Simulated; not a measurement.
# Geometry relaxation, with input and output: AcB$_{12}$

- system: AcB$_{12}$ (Fm-3m, 13 atoms in the cell)
- method: DFT PBE, scalar-relativistic, plane waves, PAW, no spin polarisation

The structure was built on a prototype by a generator; it need not be a known phase. It belongs to a series of runs on one base structure; here: volume 9.232 Å³/atom.

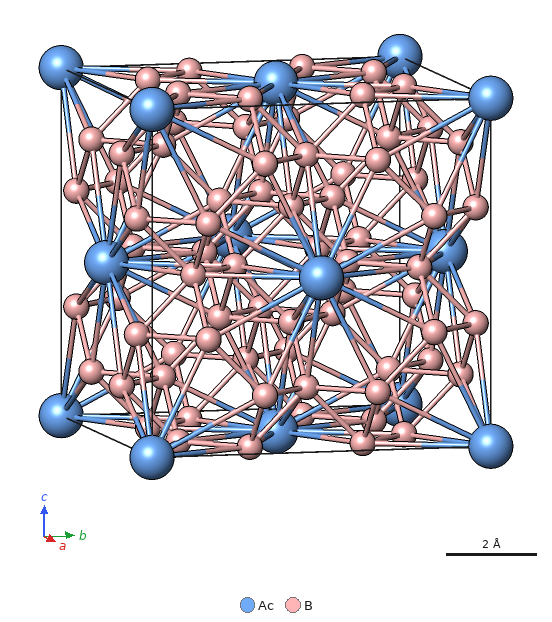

**Figure 1.** The starting structure (ball-and-stick view of the cell 4 times as large as that of the calculation, set on its symmetry axes, seen slightly off an axis).

Input file:
```yaml
crystal:
  lattice:
    - [0.0, 3.9150836538, 3.9150836538]
    - [3.9150836538, 0.0, 3.9150836538]
    - [3.9150836538, 3.9150836538, 0.0]
  atoms:
    - { symbol: Ac, position: [0.0, 0.0, 0.0] }
    - { symbol: B, position: [0.833348664, 0.5, 0.5] }
    - { symbol: B, position: [0.166651336, 0.5, 0.5] }
    - { symbol: B, position: [0.5, 0.166651336, 0.833348664] }
    - { symbol: B, position: [0.5, 0.833348664, 0.166651336] }
    - { symbol: B, position: [0.5, 0.5, 0.833348664] }
    - { symbol: B, position: [0.166651336, 0.833348664, 0.5] }
    - { symbol: B, position: [0.833348664, 0.166651336, 0.5] }
    - { symbol: B, position: [0.5, 0.5, 0.166651336] }
    - { symbol: B, position: [0.5, 0.833348664, 0.5] }
    - { symbol: B, position: [0.166651336, 0.5, 0.833348664] }
    - { symbol: B, position: [0.5, 0.166651336, 0.5] }
    - { symbol: B, position: [0.833348664, 0.5, 0.166651336] }
basis:
  ecutwfc: 600
  ecutrho_ratio: 5
kpoints:
  mp_grid: { grid: [4, 4, 4] }
hamiltonian:
  xc: pbe
scf:
  occupations: { method: gaussian, width: 0.05 }
output:
  forces: true
  stress: true
  eigenvalues: true
relax:
  f_tol: 0.04
  max_steps: 40
```

Machine: 8 threads of an x86-64 CPU, shared host.

Output:
```
Warning: output.stress: scf.convergence.dr2_threshold = 1e-7 eV (the SCF's general default) is looser than the 1.3e-9 eV advised for a printed stress (1e-10 eV for each atom of the cell: 13). What an SCF threshold leaves in a stress goes as its square root, and in the free energy as the threshold itself, and one threshold admits the most on a small cell: of the crystals measured, under no hybrid functional and no lock of the moments, on runs that ended without the residual-converged pass, on stresses that held no estimate of that error, the worst erred by over 100 MPa in a component at 1e-7 eV an atom and by under 5 at 1e-10. Every solve of this run answers to scf.convergence.dr2_threshold, and the tensor of one is reported: a single SCF on the reported geometry and on this run's grids (its basis.xc_grid and basis.ecutrho_ratio typed), with scf.convergence.dr2_threshold at 1.3e-9 eV or tighter, prints it and tightens no other solve. Else set scf.convergence.dr2_threshold to 1.3e-9 eV or tighter. The threshold is an SCF's pass mark: one that does not reach it within its budget of iterations ends unconverged, or closes short of it on a stop that the run arms, and scf.convergence.dr2_threshold's page says what that costs each kind of run
Engine: dft, x86_64-unknown-linux-gnu
Pseudopotentials: kind: paw
Pseudopotential: Ac, paw, valence charge 21, recommended cutoff 590 eV (normal), Ac.paw
Pseudopotential: B, paw, valence charge 3, recommended cutoff 420 eV (normal), B.paw
Functional definition: PBE
  parameter kappa = 0.804
  parameter beta = 0.06672455060314922
  exchange = pbe_x(kappa = kappa, mu = beta*pi^2/3)
  correlation = pbe_c(beta = beta)
Crystal: 13 atoms, lattice volume = 120.020 Å³
Basis set: ecut = 600 eV, 4015 PW (Γ), exchange–correlation on 100×100×100 points (8 copies of the dense FFT grid, shifted against one another)
Bands: 42, of which v1, the nominal top of the filled ones, is band 29 counted from 1 (28 counted from 0)
Symmetry: 48 space group operations
Space group: Fm-3m (ITA 225), of the structure as read, at distance tolerance 4.9e-5 Å
k-points: 8 of 64
Non-local potential: Ac, projectors of the file, l = 0: 3, l = 1: 3, l = 2: 3, l = 3: 3
Non-local potential: B, projectors of the file, l = 0: 2, l = 1: 2, l = 2: 1
PAW form: soft (Blöchl's): semilocal exchange-correlation on the pseudo side does not see the compensation charge
PAW one-centre angular grid: Ac, 590 points (default); XC on 64 Gauss nodes
PAW one-centre angular grid: B, 110 points (default); XC on 64 Gauss nodes
Initial density: superposition of atomic densities (chi_scale 0.1, normalization cell, long waves kept (reshape's long-wave potential 0.00 eV rms))
Initial wavefunctions: pseudopotential atomic-orbital guess
Functional: x = pbe(κ = 0.804, μ = 0.2195149727645171), c = pbe(β = 0.06672455060314922)
SCF iter   1: F=—  HF=-17907.881337 eV  |F-HF|=—  |Δ(HF+E_count)|=         —  Δρ=5.78e-2  dr2=3.82e0  ethr=3.10e-3  ⟨swp⟩=9.0  Hψ=1765  notcnv=0  defer=19
preconditioner: auto → Resta (q_TF=auto, 2.410 Å⁻¹)  ε∞=5.0  [insulator: Δε(μ)=0.888 eV  Ē_g=11.315 eV  σ=0.050 eV  W_gap=0.57  n_scr=26 (ndim 8)  ℏωp=22.7 eV  f_vac=0.000  D(μ)=16.54/eV (n_scr^D=258)  ε∞_Penn≈5.0]
SCF iter   2: F=—  HF=-17906.797104 eV  |F-HF|=—  |Δ(HF+E_count)|=    1.08e0  Δρ=3.33e-2  dr2=1.37e0  ethr=3.10e-3  ⟨swp⟩=3.1  Hψ=617  notcnv=0  defer=59
SCF iter   3: F=—  HF=-17906.302418 eV  |F-HF|=—  |Δ(HF+E_count)|=   4.95e-1  Δρ=3.50e-3  dr2=2.35e-2  ethr=2.41e-3  ⟨swp⟩=2.6  Hψ=474  notcnv=0  defer=59
SCF iter   4: F=—  HF=-17906.311185 eV  |F-HF|=—  |Δ(HF+E_count)|=   8.77e-3  Δρ=9.34e-4  dr2=1.08e-3  ethr=4.13e-5  ⟨swp⟩=2.1  Hψ=543  notcnv=0  defer=59
SCF iter   5: F=—  HF=-17906.312218 eV  |F-HF|=—  |Δ(HF+E_count)|=   1.03e-3  Δρ=2.52e-4  dr2=4.76e-5  ethr=1.89e-6  ⟨swp⟩=2.0  Hψ=497  notcnv=0  defer=59
SCF iter   6: F=-17906.312284 eV  HF=-17906.312280 eV  |F-HF|=4.00e-6  |Δ(HF+E_count)|=   6.20e-5  Δρ=4.89e-5  dr2=2.16e-6  ethr=7.02e-8  ⟨swp⟩=23.9  Hψ=2144  notcnv=0
SCF 1 converged in 6 iterations: F = -17906.312284 eV  dr2 = 2.16e-6
  greatest PAW one-centre occupation: 0.994 electrons in one spin orbital (limit 2), on the Ac atom at site 0 (counted from 0), in its partial waves of l = 2
relax step   1: F+E_penalty+E_count = -17906.31228439 eV  Δ(F+E_penalty+E_count) = +0.000e0 eV  max|allowed force component| = 6.186e-2 eV/Å  Δτ_max = 0.0000 Å  (6 SCF iters, dr2 threshold 4.00e-5 eV, accepted)
Initial density: handed on by an earlier stage of this run
Initial wavefunctions: those handed on with the density
iter 1 solved again at ethr=4.74e-7 eV; its pass at ethr=3.10e-3 eV (dr2=2.70e-4 eV) is discarded
SCF iter   1: F=—  HF=-17906.313673 eV  |F-HF|=—  |Δ(HF+E_count)|=         —  Δρ=3.92e-4  dr2=2.79e-4  ethr=4.74e-7  ⟨swp⟩=1.0  Hψ=864  notcnv=0  defer=4
preconditioner: auto → Kerker (q_TF=auto, 2.410 Å⁻¹)  [metal: Δε(μ)=0.029 eV  Ē_g=11.371 eV  σ=0.050 eV  W_gap=0.31  n_scr=26 (ndim 8)  ℏωp=22.7 eV  f_vac=0.000  D(μ)=15.24/eV (n_scr^D=228)]
SCF iter   2: F=—  HF=-17906.313632 eV  |F-HF|=—  |Δ(HF+E_count)|=   4.18e-5  Δρ=2.29e-4  dr2=1.01e-4  ethr=4.74e-7  ⟨swp⟩=1.0  Hψ=277  notcnv=0  defer=4
SCF iter   3: F=—  HF=-17906.313602 eV  |F-HF|=—  |Δ(HF+E_count)|=   2.98e-5  Δρ=1.77e-5  dr2=3.67e-7  ethr=1.78e-7  ⟨swp⟩=2.0  Hψ=405  notcnv=0  defer=4
SCF iter   4: F=—  HF=-17906.313523 eV  |F-HF|=—  |Δ(HF+E_count)|=   7.91e-5  Δρ=3.81e-6  dr2=4.14e-8  ethr=1.75e-10  ⟨swp⟩=11.8  Hψ=1673  notcnv=0
SCF iter   5: F=-17906.313523 eV  HF=-17906.313523 eV  |F-HF|=1.71e-10  |Δ(HF+E_count)|=   4.21e-9  Δρ=1.03e-6  dr2=2.23e-9  ethr=7.26e-11  ⟨swp⟩=2.0  Hψ=969  notcnv=0
SCF 2 converged in 5 iterations: F = -17906.313523 eV  dr2 = 2.23e-9
relax step   2: F+E_penalty+E_count = -17906.31352268 eV  Δ(F+E_penalty+E_count) = -1.238e-3 eV  max|allowed force component| = 3.704e-2 eV/Å  Δτ_max = 0.0015 Å  (5 SCF iters, accepted)
```

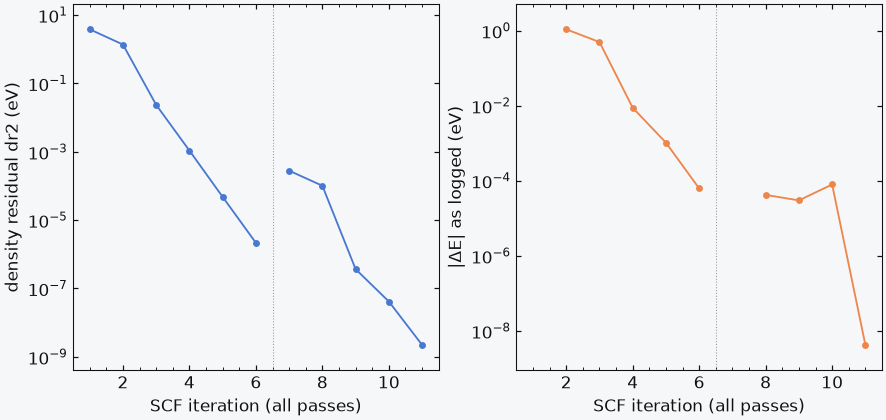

**Figure 2.** Convergence of the self-consistent field: density residual dr2 and size of the energy change against the SCF iteration. The dotted lines part the SCF passes of the relaxation: geometry steps, rejected trials and re-solves on a re-selected basis. The passes take 6 and 5 iterations.

```
SCF converged after 5 iterations
Free energy (F): -17906.313523 eV
Harris-Foulkes:  -17906.313523 eV  (|F-HF|=1.71e-10)
Internal energy: -17906.294492 eV  (E = F + TS)
E sigma→0 (E₀):  -17906.304007 eV
Entropy (-TS):   -0.019030 eV (-1.464 meV/atom)
Fermi energy:    11.088680 eV
--- Per-component energies (eV) ---
  E_band       = -451.056448
  E_kinetic    = 969.752398
  E_local      = -3622.909466  (includes V_loc(G=0)·N_el)
  E_nonlocal   = 769.062298
  E_hartree    = 1289.706573
  E_xc         = -1001.637660
  E_vxc        = -678.020597  (∫ρ·V_xc dr)
  E_paw        = -12593.359033  (= ΣΔE_a)
  E_vpaw       = -468.353364  (= ΣTr[D̂ρ^β])
  E_aug_tail   = 0.000668  (compensation charges beyond the density's cutoff)
  E_ewald      = -3716.910270
  E_smearing   = -0.019030  (= −TS)
  E_closure    = 0.000000  (closes the sum)
  Σ components = -17906.313523   (vs F -17906.313523, Δ=0.00e0)
--- Forces (eV/Å), atoms counted from 1 ---
  atom   1  Ac    -0.00000000     0.00000000     0.00000000
  atom   2  B      0.00000000     0.03703913     0.03703913
  atom   3  B     -0.00000000    -0.03703913    -0.03703913
  atom   4  B      0.00000000     0.03703913    -0.03703913
  atom   5  B     -0.00000000    -0.03703913     0.03703913
  atom   6  B      0.03703913     0.03703913     0.00000000
  atom   7  B      0.03703913    -0.03703913    -0.00000000
  atom   8  B     -0.03703913     0.03703913     0.00000000
  atom   9  B     -0.03703913    -0.03703913    -0.00000000
  atom  10  B      0.03703913    -0.00000000     0.03703913
  atom  11  B      0.03703913    -0.00000000    -0.03703913
  atom  12  B     -0.03703913     0.00000000    -0.03703913
  atom  13  B     -0.03703913     0.00000000     0.03703913
  max |Σ_I F_I| component: 7.76e-17 eV/Å
--- Stress (GPa, compression-positive) ---
       -7.597515       0.000000       0.000000
        0.000000      -7.597515      -0.000000
        0.000000       0.000000      -7.597515
  P = ⅓ Tr σ = -7.5975 GPa (-75.975 kbar)
--- Band table (eV; the first three rows and the last of 8) ---
  k-point 0: bands = ["-61.0603", "-61.0603", "-61.0563", "-61.0563", "-61.0563", "-22.1828", "-2.8292", "-2.8272", "-2.8272", "-2.8272", "1.9660", "1.9660", "1.9660", "3.0606", "3.0606", "3.0606", "4.2643", "4.3359", "4.3359", "4.8976", "8.6107", "8.6107", "8.6107", "9.8000", "9.8000", "9.8000", "10.3411", "10.3411", "12.8531", "12.8531", "12.8531", "15.4979", "15.4979", "15.4979", "16.4320", "16.4320", "16.4320", "17.7817", "17.7817", "17.7817", "18.1044", "18.2079"]
  k-point 1: bands = ["-61.0603", "-61.0603", "-61.0563", "-61.0563", "-61.0563", "-22.1818", "-3.5506", "-2.8444", "-2.8444", "-1.8033", "0.8071", "1.4788", "1.4788", "3.1436", "3.5599", "3.5599", "5.2339", "5.2339", "5.4761", "5.9613", "7.4513", "8.0369", "8.0369", "9.0733", "9.0733", "9.5039", "10.0660", "10.0660", "12.8590", "13.1638", "13.1638", "14.5353", "14.5353", "15.3981", "15.9296", "16.6263", "16.7566", "16.7566", "17.6919", "17.9143", "17.9143", "18.7435"]
  k-point 2: bands = ["-61.0603", "-61.0603", "-61.0563", "-61.0563", "-61.0563", "-22.1808", "-3.8086", "-2.8606", "-2.8606", "-0.8433", "-0.3516", "1.1557", "1.1557", "3.3518", "4.2146", "4.2146", "5.8051", "6.3726", "6.3726", "6.6756", "6.6756", "7.5057", "7.5867", "8.0338", "8.8925", "8.8925", "9.9652", "9.9652", "12.5234", "12.5234", "12.8652", "14.0357", "14.0357", "14.3420", "15.3046", "16.5639", "16.8952", "16.8952", "17.2173", "18.5106", "18.5106", "18.9260"]
  k-point 7: bands = ["-61.0603", "-61.0603", "-61.0563", "-61.0563", "-61.0563", "-22.1802", "-3.2757", "-3.2493", "-3.2493", "-1.4681", "0.6696", "1.2926", "1.2926", "3.5918", "3.5918", "4.3467", "5.6321", "6.0114", "6.6477", "7.1224", "7.1224", "7.2872", "8.4453", "8.6037", "8.6037", "9.0014", "9.7385", "9.7385", "9.9547", "11.9397", "11.9397", "13.0971", "15.3573", "15.7170", "15.7170", "16.9010", "16.9010", "17.3485", "17.9863", "18.2946", "18.5994", "18.6583"]
--- Relaxed structure (2 steps of the walk, 2 accepted, 0 SCFs on fresh bases) ---
  F+E_penalty+E_count = -17906.31352268 eV   max|allowed force component| = 3.704e-2 eV/Å
  atoms:
    - { symbol: Ac, position: [-6.39068085045799e-21, -2.1302269501527095e-21, 6.390680850458002e-21] }
    - { symbol: B, position: [0.8336145502112022, 0.49999999999999994, 0.5] }
    - { symbol: B, position: [0.1663854497887976, 0.49999999999999994, 0.4999999999999999] }
    - { symbol: B, position: [0.49999999999999994, 0.1663854497887976, 0.8336145502112023] }
    - { symbol: B, position: [0.49999999999999994, 0.8336145502112022, 0.16638544978879755] }
    - { symbol: B, position: [0.49999999999999994, 0.49999999999999994, 0.8336145502112022] }
    - { symbol: B, position: [0.1663854497887976, 0.8336145502112022, 0.49999999999999994] }
    - { symbol: B, position: [0.8336145502112022, 0.1663854497887976, 0.49999999999999994] }
    - { symbol: B, position: [0.49999999999999994, 0.49999999999999994, 0.1663854497887976] }
    - { symbol: B, position: [0.49999999999999994, 0.8336145502112022, 0.5] }
    - { symbol: B, position: [0.1663854497887976, 0.49999999999999994, 0.8336145502112023] }
    - { symbol: B, position: [0.49999999999999994, 0.1663854497887976, 0.4999999999999999] }
    - { symbol: B, position: [0.8336145502112022, 0.49999999999999994, 0.16638544978879755] }
```

Key numbers:

- outcome: converged
- space group (tolerance 0.01 Å): Fm-3m (225)
- electrons treated: 57
- free energy: −17906.3135 eV
- Fermi energy: 11.089 eV
- pressure: −7.60 GPa
- final volume: 120.02 Å³
- largest force (length of the vector) at the end: 0.052 eV/Å
- final cell: a = 5.537 Å, b = 5.537 Å, c = 5.537 Å, α = 60.00°, β = 60.00°, γ = 60.00°
- wall time: 15 s (CPU time 29 s)
- peak memory: 0.87 GiB

Remarks:

Warnings of the run: the SCF threshold is looser than advised for the printed stress. Spin–orbit coupling is left out, which matters for Ac. The cell is under a tension of 7.6 GPa at this level, so it is not at its equilibrium volume.
